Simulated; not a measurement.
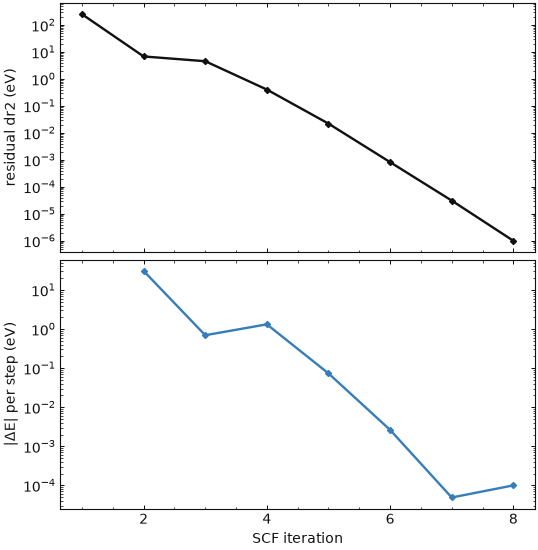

The plot shows the SCF iterations of a calculation: density residual dr2, step-to-step change of the Harris–Foulkes energy.

Zr$_{4}$F (5 atoms in the cell), run with an electronic-structure code.

```
crystal:
  lattice:
    - [-3.0238536661, 3.0238536661, 3.0238536661]
    - [3.0238536661, -3.0238536661, 3.0238536661]
    - [3.0238536661, 3.0238536661, -3.0238536661]
  atoms:
    - { symbol: Zr, position: [0.4308024034, 0.4308024034, 0.4308024034] }
    - { symbol: Zr, position: [0.5691975966, 0.0, 0.0] }
    - { symbol: Zr, position: [0.0, 0.0, 0.5691975966] }
    - { symbol: Zr, position: [0.0, 0.5691975966, 0.0] }
    - { symbol: F, position: [0.0, 0.0, 0.0] }
basis:
  ecutwfc: 420
kpoints:
  mp_grid: { grid: [10, 10, 10], shift: [0.5, 0.5, 0.5] }
hamiltonian:
  xc: pbe
  pseudopotentials: { kind: paw_fr }
scf:
  occupations: { method: tetrahedron }
output:
  forces: true
  eigenvalues: true
  stress: true
magnetization:
  noncollinear: true
  spin_orbit: true
```

Launched with:
```bash
dft run input.yaml --threads 1 --pin off --max-ram 2560MiB --backend cpu --events-out ev --progress --plain --runs-dir out
```

Question: Did the calculation converge?

Answer: It was still iterating, at step 8, when the time limit ended it. The residual is still falling at the last step (down to 10⁻⁶). From the first spectrum the program read the system as a metal and chose the Kerker preconditioner.

Time and hardware: the run behind this (5 atoms in its input) was stopped at its time limit after 3.5 min of wall time on one thread of Intel Xeon at 2.5 GHz (Skylake/Cascade Lake), with a peak memory of 0.87 GiB. The host was shared, and the program was a development build.
